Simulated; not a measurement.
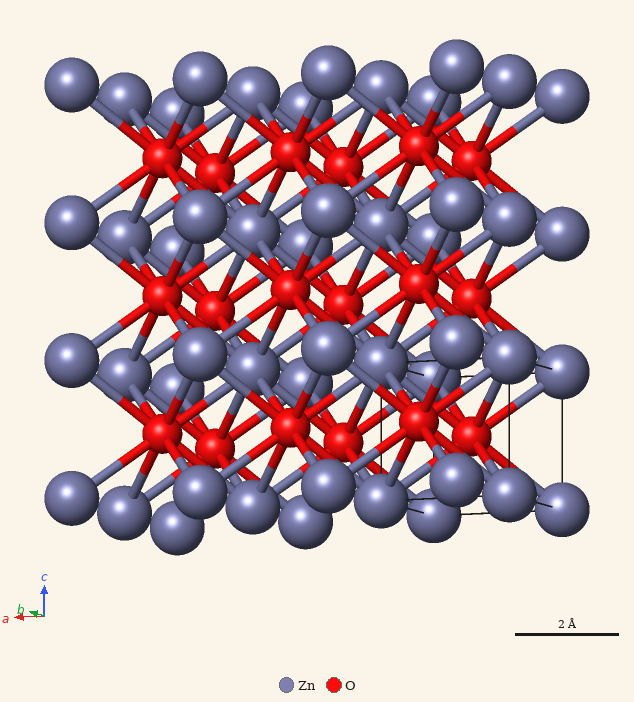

Fig. 1: The starting structure (ball-and-stick view of the cell of the calculation, repeated 3 × 2 × 3, seen at an oblique angle).

## Geometry relaxation of ZnO (part 1 of 2)

The run: geometry relaxation of ZnO (Pm-3m, 2 atoms in the cell). Method and program: DFT, PBE, PAW with the program's default frozen-core files, scalar-relativistic, no spin polarisation.

The structure was built on a prototype by a generator; it need not be a known phase. It belongs to a series of runs on one base structure; here: cell relaxed at zero pressure.

Input file
```yaml
crystal:
  lattice:
    - [2.7144176166, 0.0, 0.0]
    - [0.0, 2.7144176166, 0.0]
    - [0.0, 0.0, 2.7144176166]
  atoms:
    - { symbol: Zn, position: [0.0, 0.0, 0.0] }
    - { symbol: O, position: [0.5, 0.5, 0.5] }
kpoints:
  mp_grid: { grid: [15, 15, 15] }
scf:
  occupations: { method: fermi_dirac, width: 0.05 }
hamiltonian:
  xc: pbe
  pseudopotentials: { kind: paw }
output:
  forces: true
  stress: true
  write_density: true
  write_potential: true
  elf: true
  volumetric_format: npy
relax:
  f_tol: 0.005
  max_steps: 40
  cell: {}
```

Machine: 1 thread of Intel Xeon (Granite Rapids), 64 GiB of memory available, shared host.

Launched with:
```bash
dft run input.yaml --threads 1 --pin off --max-ram 3584MiB --backend cpu --events-out ev --progress --plain --runs-dir out
```

Log
```
Engine: dft, x86_64-unknown-linux-gnu
Pseudopotentials: kind: paw
Pseudopotential: Zn, paw, valence charge 12, recommended cutoff 420 eV (normal), Zn.paw
Pseudopotential: O, paw, valence charge 6, recommended cutoff 420 eV (normal), O.paw
Functional definition: PBE
  parameter kappa = 0.804
  parameter beta = 0.06672455060314922
  exchange = pbe_x(kappa = kappa, mu = beta*pi^2/3)
  correlation = pbe_c(beta = beta)
Crystal: 2 atoms, lattice volume = 20.000 Å³
Basis set: ecut = 420 eV, 389 PW (Γ), exchange–correlation on 40×40×40 points (8 copies of the dense FFT grid, shifted against one another)
Bands: 13, of which v1, the nominal top of the filled ones, is band 9 counted from 1 (8 counted from 0)
Symmetry: 48 space group operations
Space group: Pm-3m (ITA 221), of the structure as read, at distance tolerance 2.7e-5 Å
k-points: 120 of 3375
Non-local potential: Zn, projectors of the file, l = 0: 2, l = 1: 2, l = 2: 3, l = 3: 1
Non-local potential: O, projectors of the file, l = 0: 2, l = 1: 2, l = 2: 1
PAW form: soft (Blöchl's): semilocal exchange-correlation on the pseudo side does not see the compensation charge
PAW one-centre angular grid: Zn, 590 points (default); XC on 64 Gauss nodes
PAW one-centre angular grid: O, 110 points (default); XC on 64 Gauss nodes
Initial density: superposition of atomic densities (neutral atoms: chi_scale 0, normalization atom), corrected by the library's trained network
Initial wavefunctions: pseudopotential atomic-orbital guess
Functional: x = pbe(κ = 0.804, μ = 0.2195149727645171), c = pbe(β = 0.06672455060314922)
SCF iter   1: F=—  HF=-3885.382227 eV  |F-HF|=—  |Δ(HF+E_count)|=         —  Δρ=2.38e-3  dr2=1.05e-3  ethr=1.77e-3  ⟨swp⟩=5.3  Hψ=8288  notcnv=0
preconditioner: auto → none  [insulator: Δε(μ)=0.388 eV  Ē_g=15.671 eV  σ=0.050 eV  W_gap=0.94  n_scr=6 (ndim 8)  ℏωp=35.2 eV  f_vac=0.000  D(μ)=0.08/eV (n_scr^D=0)  ε∞_Penn≈6.1]
SCF iter   2: F=—  HF=-3885.382637 eV  |F-HF|=—  |Δ(HF+E_count)|=   4.11e-4  Δρ=7.31e-4  dr2=8.18e-5  ethr=5.83e-6  ⟨swp⟩=2.1  Hψ=3205  notcnv=0
SCF iter   3: F=—  HF=-3885.382650 eV  |F-HF|=—  |Δ(HF+E_count)|=   1.32e-5  Δρ=2.12e-4  dr2=5.69e-6  ethr=4.55e-7  ⟨swp⟩=2.5  Hψ=2659  notcnv=0
SCF iter   4: F=—  HF=-3885.382653 eV  |F-HF|=—  |Δ(HF+E_count)|=   2.43e-6  Δρ=6.04e-5  dr2=2.93e-7  ethr=3.16e-8  ⟨swp⟩=2.0  Hψ=2389  notcnv=0
iter 5 did not close the SCF: its close was put off for the readings that it lacked (scf_convergence_deferred on its scf_iter line)
SCF iter   5: F=-3885.382653 eV  HF=-3885.382653 eV  |F-HF|=5.48e-9  |Δ(HF+E_count)|=   2.48e-7  Δρ=1.19e-5  dr2=1.61e-8  ethr=1.63e-9  ⟨swp⟩=2.0  Hψ=2580  notcnv=0
SCF iter   6: F=-3885.382653 eV  HF=-3885.382653 eV  |F-HF|=5.13e-10  |Δ(HF+E_count)|=   2.89e-9  Δρ=1.68e-6  dr2=2.32e-10  ethr=8.93e-11  ⟨swp⟩=4.6  Hψ=8066  notcnv=0
SCF 1 converged in 6 iterations: F = -3885.382653 eV  dr2 = 2.32e-10
  greatest PAW one-centre occupation: 0.990 electrons in one spin orbital (limit 2), on the Zn atom at site 0 (counted from 0), in its partial waves of l = 2
relax step   1: F+E_penalty+E_count = -3885.38265307 eV  Δ(F+E_penalty+E_count) = +0.000e0 eV  max|allowed force component| = 3.879e-30 eV/Å  Δτ_max = 0.0000 Å  P = -4.365 GPa  Ω = 20.000 Å³  (6 SCF iters, dr2 threshold 1.00e-7 eV, accepted)
Crystal: 2 atoms, lattice volume = 19.637 Å³
Initial density: handed on by an earlier stage of this run
Initial wavefunctions: those handed on with the density
iter 1 solved again at ethr=2.90e-6 eV; its pass at ethr=3.10e-3 eV (dr2=5.23e-4 eV) is discarded
SCF iter   1: F=—  HF=-3885.391224 eV  |F-HF|=—  |Δ(HF+E_count)|=         —  Δρ=1.99e-3  dr2=5.25e-4  ethr=2.90e-6  ⟨swp⟩=1.8  Hψ=10620  notcnv=0
preconditioner: auto → none  [insulator: Δε(μ)=0.437 eV  Ē_g=15.855 eV  σ=0.050 eV  W_gap=0.94  n_scr=6 (ndim 8)  ℏωp=35.6 eV  f_vac=0.000  D(μ)=0.08/eV (n_scr^D=0)  ε∞_Penn≈6.0]
SCF iter   2: F=—  HF=-3885.391071 eV  |F-HF|=—  |Δ(HF+E_count)|=   1.54e-4  Δρ=6.77e-4  dr2=6.06e-5  ethr=2.90e-6  ⟨swp⟩=2.3  Hψ=2501  notcnv=0
SCF iter   3: F=—  HF=-3885.391034 eV  |F-HF|=—  |Δ(HF+E_count)|=   3.71e-5  Δρ=2.40e-4  dr2=8.06e-6  ethr=3.37e-7  ⟨swp⟩=2.0  Hψ=2510  notcnv=0
SCF iter   4: F=—  HF=-3885.391032 eV  |F-HF|=—  |Δ(HF+E_count)|=   1.51e-6  Δρ=7.18e-5  dr2=3.37e-7  ethr=4.48e-8  ⟨swp⟩=2.3  Hψ=2648  notcnv=0
iter 5 did not close the SCF: its close was put off for the readings that it lacked (scf_convergence_deferred on its scf_iter line)
SCF iter   5: F=-3885.391032 eV  HF=-3885.391032 eV  |F-HF|=7.54e-10  |Δ(HF+E_count)|=   2.15e-7  Δρ=3.48e-6  dr2=1.39e-9  ethr=1.87e-9  ⟨swp⟩=2.4  Hψ=2559  notcnv=0
SCF iter   6: F=-3885.391032 eV  HF=-3885.391032 eV  |F-HF|=3.05e-11  |Δ(HF+E_count)|=  4.55e-13  Δρ=5.26e-7  dr2=1.81e-11  ethr=7.74e-12  ⟨swp⟩=4.4  Hψ=7753  notcnv=0
SCF 2 converged in 6 iterations: F = -3885.391032 eV  dr2 = 1.81e-11
  greatest PAW one-centre occupation: 0.991 electrons in one spin orbital (limit 2), on the Zn atom at site 0 (counted from 0), in its partial waves of l = 2
relax step   2: F+E_penalty+E_count = -3885.39103231 eV  Δ(F+E_penalty+E_count) = -8.379e-3 eV  max|allowed force component| = 3.747e-30 eV/Å  Δτ_max = 0.0000 Å  P = -1.590 GPa  Ω = 19.637 Å³  energy of the carried Pulay correction = +1.581e-3 eV  (6 SCF iters, dr2 threshold 2.00e-7 eV, accepted)
Crystal: 2 atoms, lattice volume = 19.435 Å³
iter 1 solved again at ethr=1.09e-6 eV; its pass at ethr=3.10e-3 eV (dr2=1.97e-4 eV) is discarded
SCF iter   1: F=—  HF=-3885.392966 eV  |F-HF|=—  |Δ(HF+E_count)|=         —  Δρ=1.16e-3  dr2=1.77e-4  ethr=1.09e-6  ⟨swp⟩=2.1  Hψ=10541  notcnv=0
preconditioner: auto → none  [insulator: Δε(μ)=0.468 eV  Ē_g=15.945 eV  σ=0.050 eV  W_gap=0.94  n_scr=6 (ndim 8)  ℏωp=35.7 eV  f_vac=0.000  D(μ)=0.08/eV (n_scr^D=0)  ε∞_Penn≈6.0]
SCF iter   2: F=—  HF=-3885.392897 eV  |F-HF|=—  |Δ(HF+E_count)|=   6.93e-5  Δρ=3.90e-4  dr2=2.04e-5  ethr=9.81e-7  ⟨swp⟩=2.4  Hψ=2615  notcnv=0
SCF iter   3: F=—  HF=-3885.392891 eV  |F-HF|=—  |Δ(HF+E_count)|=   5.59e-6  Δρ=1.38e-4  dr2=2.64e-6  ethr=1.13e-7  ⟨swp⟩=2.0  Hψ=2504  notcnv=0
iter 4 did not close the SCF: its close was put off for the readings that it lacked (scf_convergence_deferred on its scf_iter line)
SCF iter   4: F=-3885.392891 eV  HF=-3885.392891 eV  |F-HF|=5.75e-8  |Δ(HF+E_count)|=   5.82e-7  Δρ=4.16e-5  dr2=1.12e-7  ethr=1.46e-8  ⟨swp⟩=2.2  Hψ=2628  notcnv=0
iter 5 did not close the SCF: its close was put off for the readings that it lacked (scf_convergence_deferred on its scf_iter line)
SCF iter   5: F=-3885.392891 eV  HF=-3885.392891 eV  |F-HF|=3.29e-10  |Δ(HF+E_count)|=   7.02e-8  Δρ=2.13e-6  dr2=5.33e-10  ethr=6.23e-10  ⟨swp⟩=2.4  Hψ=2553  notcnv=0
SCF iter   6: F=-3885.392891 eV  HF=-3885.392891 eV  |F-HF|=9.09e-12  |Δ(HF+E_count)|=  3.55e-11  Δρ=3.15e-7  dr2=5.93e-12  ethr=2.96e-12  ⟨swp⟩=4.2  Hψ=7514  notcnv=0
SCF 3 converged in 6 iterations: F = -3885.392891 eV  dr2 = 5.93e-12
relax step   3: F+E_penalty+E_count = -3885.39289093 eV  Δ(F+E_penalty+E_count) = -1.859e-3 eV  max|allowed force component| = 6.656e-31 eV/Å  Δτ_max = 0.0000 Å  P = +0.074 GPa  Ω = 19.435 Å³  energy of the carried Pulay correction = +2.474e-3 eV  (6 SCF iters, dr2 threshold 2.00e-7 eV, accepted)
Crystal: 2 atoms, lattice volume = 19.444 Å³
iter 1 solved again at ethr=2.12e-9 eV; its pass at ethr=3.10e-3 eV (dr2=3.81e-7 eV) is discarded
SCF iter   1: F=—  HF=-3885.392871 eV  |F-HF|=—  |Δ(HF+E_count)|=         —  Δρ=5.08e-5  dr2=3.39e-7  ethr=2.12e-9  ⟨swp⟩=2.0  Hψ=10280  notcnv=0
preconditioner: auto → none  [insulator: Δε(μ)=0.462 eV  Ē_g=15.931 eV  σ=0.050 eV  W_gap=0.94  n_scr=6 (ndim 8)  ℏωp=35.7 eV  f_vac=0.000  D(μ)=0.08/eV (n_scr^D=0)  ε∞_Penn≈6.0]
SCF iter   2: F=—  HF=-3885.392853 eV  |F-HF|=—  |Δ(HF+E_count)|=   1.82e-5  Δρ=1.81e-5  dr2=4.55e-8  ethr=1.88e-9  ⟨swp⟩=2.0  Hψ=2636  notcnv=0
iter 3 did not close the SCF: its close was put off for the readings that it lacked (scf_convergence_deferred on its scf_iter line)
SCF iter   3: F=-3885.392853 eV  HF=-3885.392853 eV  |F-HF|=4.50e-9  |Δ(HF+E_count)|=   1.18e-8  Δρ=6.17e-6  dr2=5.27e-9  ethr=2.53e-10  ⟨swp⟩=2.0  Hψ=2480  notcnv=0
iter 4 did not close the SCF: its close was put off for the readings that it lacked (scf_convergence_deferred on its scf_iter line)
SCF iter   4: F=-3885.392853 eV  HF=-3885.392853 eV  |F-HF|=1.11e-10  |Δ(HF+E_count)|=   1.18e-9  Δρ=1.86e-6  dr2=2.09e-10  ethr=2.93e-11  ⟨swp⟩=2.1  Hψ=2569  notcnv=0
iter 5 did not close the SCF: its close was put off for the readings that it lacked (scf_convergence_deferred on its scf_iter line)
SCF iter   5: F=-3885.392853 eV  HF=-3885.392853 eV  |F-HF|=1.36e-12  |Δ(HF+E_count)|=  1.26e-10  Δρ=1.65e-7  dr2=3.26e-12  ethr=1.16e-12  ⟨swp⟩=2.5  Hψ=2610  notcnv=0
SCF iter   6: F=-3885.392853 eV  HF=-3885.392853 eV  |F-HF|=0.00e0  |Δ(HF+E_count)|=  4.09e-12  Δρ=3.41e-8  dr2=3.77e-14  ethr=1.00e-12  ⟨swp⟩=3.4  Hψ=6002  notcnv=0
SCF 4 converged in 6 iterations: F = -3885.392853 eV  dr2 = 3.77e-14
relax step   4: F+E_penalty+E_count = -3885.39285327 eV  Δ(F+E_penalty+E_count) = +3.765e-5 eV  max|allowed force component| = 1.890e-30 eV/Å  Δτ_max = 0.0000 Å  P = -0.001 GPa  Ω = 19.444 Å³  energy of the carried Pulay correction = +2.434e-3 eV  (6 SCF iters, accepted)
Basis set: ecut = 420 eV, 389 PW (Γ), exchange–correlation on 36×36×36 points (8 copies of the dense FFT grid, shifted against one another)
Initial wavefunctions: pseudopotential atomic-orbital guess (no wavefunctions were taken with the density)
iter 1 solved again at ethr=3.21e-8 eV; its pass at ethr=3.10e-3 eV (dr2=5.78e-6 eV) is discarded
SCF iter   1: F=—  HF=-3885.390717 eV  |F-HF|=—  |Δ(HF+E_count)|=         —  Δρ=2.17e-4  dr2=1.47e-6  ethr=3.21e-8  ⟨swp⟩=3.0  Hψ=12927  notcnv=0
preconditioner: auto → none  [insulator: Δε(μ)=0.461 eV  Ē_g=15.931 eV  σ=0.050 eV  W_gap=0.94  n_scr=6 (ndim 8)  ℏωp=35.7 eV  f_vac=0.000  D(μ)=0.08/eV (n_scr^D=0)  ε∞_Penn≈6.0]
SCF iter   2: F=—  HF=-3885.390683 eV  |F-HF|=—  |Δ(HF+E_count)|=   3.41e-5  Δρ=1.28e-4  dr2=8.88e-7  ethr=8.16e-9  ⟨swp⟩=2.0  Hψ=2642  notcnv=0
SCF iter   3: F=—  HF=-3885.390683 eV  |F-HF|=—  |Δ(HF+E_count)|=   5.49e-7  Δρ=3.23e-5  dr2=6.04e-8  ethr=4.94e-9  ⟨swp⟩=2.1  Hψ=2422  notcnv=0
SCF iter   4: F=—  HF=-3885.390683 eV  |F-HF|=—  |Δ(HF+E_count)|=   1.94e-8  Δρ=7.49e-6  dr2=3.26e-9  ethr=3.35e-10  ⟨swp⟩=2.0  Hψ=2548  notcnv=0
SCF iter   5: F=—  HF=-3885.390683 eV  |F-HF|=—  |Δ(HF+E_count)|=   2.49e-9  Δρ=4.39e-7  dr2=2.23e-11  ethr=1.81e-11  ⟨swp⟩=2.7  Hψ=2606  notcnv=0
SCF iter   6: F=-3885.390683 eV  HF=-3885.390683 eV  |F-HF|=1.36e-12  |Δ(HF+E_count)|=  5.91e-12  Δρ=9.40e-8  dr2=8.53e-13  ethr=1.00e-12  ⟨swp⟩=5.0  Hψ=6179  notcnv=0
SCF 5 converged in 6 iterations: F = -3885.390683 eV  dr2 = 8.53e-13
relax step   5: F+E_penalty+E_count = -3885.39068310 eV  Δ(F+E_penalty+E_count) = +2.170e-3 eV  max|allowed force component| = 1.397e-30 eV/Å  Δτ_max = 0.0000 Å  P = -0.153 GPa  Ω = 19.444 Å³  stress off target by 1.53e-1 GPa  SCF on the basis re-selected at this cell (its energy is not comparable with the rows above)  (6 SCF iters)
basis re-selected at this cell: Δ(F+E_penalty+E_count) = +2.170e-3 eV, ΔP = -0.152 GPa vs the last step (what re-selecting the basis moved, of the pressure what is left beyond the Pulay correction that the steps carried, after the strain that the cell walked since its last selection, with what the two solves' SCF thresholds leave and, on support functions, any second-order correction that the steps lacked; it is no measure of the basis error at this ecutwfc). The dense FFT grid was sized anew with the basis: this SCF ran on 18×18×18 points, the steps before it on 20×20×20, so part of this shift can come from that change (see relax.cell in the input reference). This SCF's stress stands 1.53e-1 GPa from its target on what of the cell is left free (relax.cell.stress_tol is 5.00e-2 GPa) and its largest allowed force component is 1.40e-30 eV/Å (relax.f_tol is 5.00e-3 eV/Å): not within both, so this SCF does not close the relaxation
Crystal: 2 atoms, lattice volume = 19.426 Å³
iter 1 solved again at ethr=9.47e-9 eV; its pass at ethr=3.10e-3 eV (dr2=1.71e-6 eV) is discarded
```

Timing: the run behind this (2 atoms in its input) needed 6.9 s of wall time on one thread of Intel Xeon 6975P-C (Granite Rapids). The machine was shared, so the time is rough. The program was a development build.
